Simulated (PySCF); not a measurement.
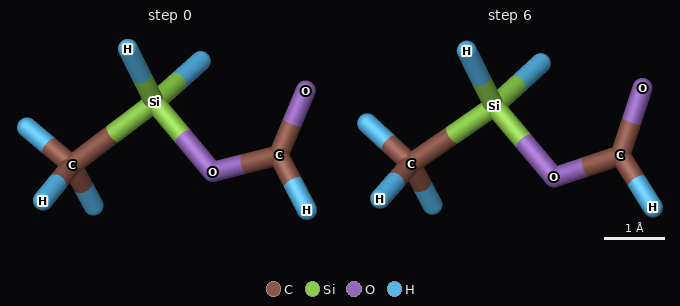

The structure of C2H6O2Si before (left) and after (right) a relaxation, at one scale.

A stick model, seen at a tilt.

The start comes from GFN2-xTB.

Level of theory: PBE0-D3(BJ)/def2-SVP geometry optimisation, gas phase in PySCF. 

### Describe what moved and what it gained.

The energy falls by 0.096 eV in 6 geometry steps. The largest move after the best rigid fit is that of an H atom, 0.11 Å. Largest moves by element: H 0.11 Å, O 0.10 Å, Si 0.06 Å, C 0.03 Å. Some distances before and after: O–Si 1.679 → 1.727 Å, C–Si 1.890 → 1.861 Å, H–Si 1.460 → 1.488 Å, C–O 1.307 → 1.327 Å. Among the angles between lasting bonds that change: Si–O–C 123.1° → 119.3°, C–Si–O 101.3° → 104.1°.

The PBE0-D3(BJ)/def2-SVP geometry optimisation behind this (11 atoms in its input) needed 38 s on one thread (processor not recorded).
